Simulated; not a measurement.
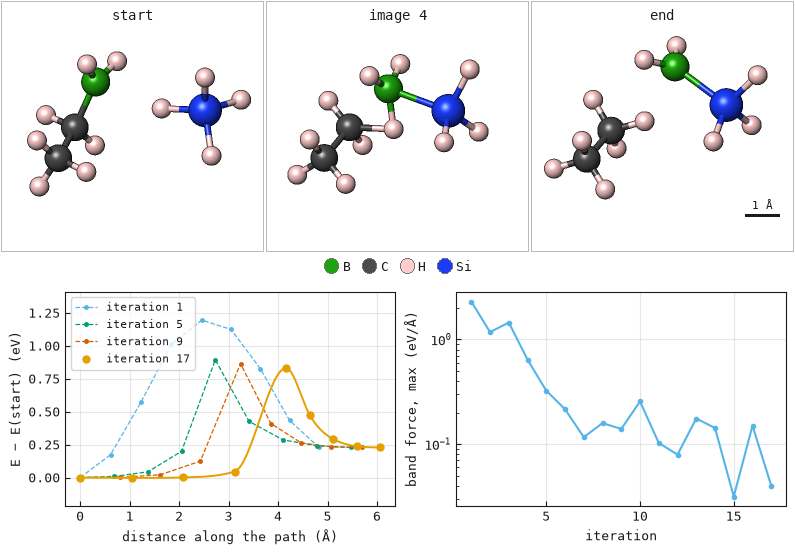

A nudged-elastic-band calculation for C$_{2}$H$_{11}$BSi, made up of C2H7B and SiH$_{4}$. Images are numbered from 0 (start) to 8 (end). The plot follows the band through its iterations. The picture is a ball-and-stick view, seen at a tilt.

The calculation used RKS B3LYP/def2-SVP. Settings: 7 movable images; climbing image; force threshold 0.05 eV/Å; iteration limit 60; starting path through a guess of the saddle point.

Question: Judge this run.

Answer: The result is final at these settings. The band converged in 17 iterations. The largest component of the band force went from 2.3 to 0.04 eV/Å. The climbing image converged on the top of the path. Its vibrational analysis gives one imaginary mode (967i cm⁻¹), as a transition state must have. The first iteration put the highest image at 1.20 eV. The energy climbs by 0.83 eV to image 4 and then falls by 0.60 eV, so the end point sits at +0.23 eV.

Limits of the set-up: the start holds two separate molecules, 2.4 Å apart at their closest, whose relative position is a soft coordinate and is computed without a dispersion correction.

Cost: 3.1 min on 2 threads of Intel(R) Xeon(R) 6975P-C (Granite Rapids) (shared host), peak memory 0.27 GiB.
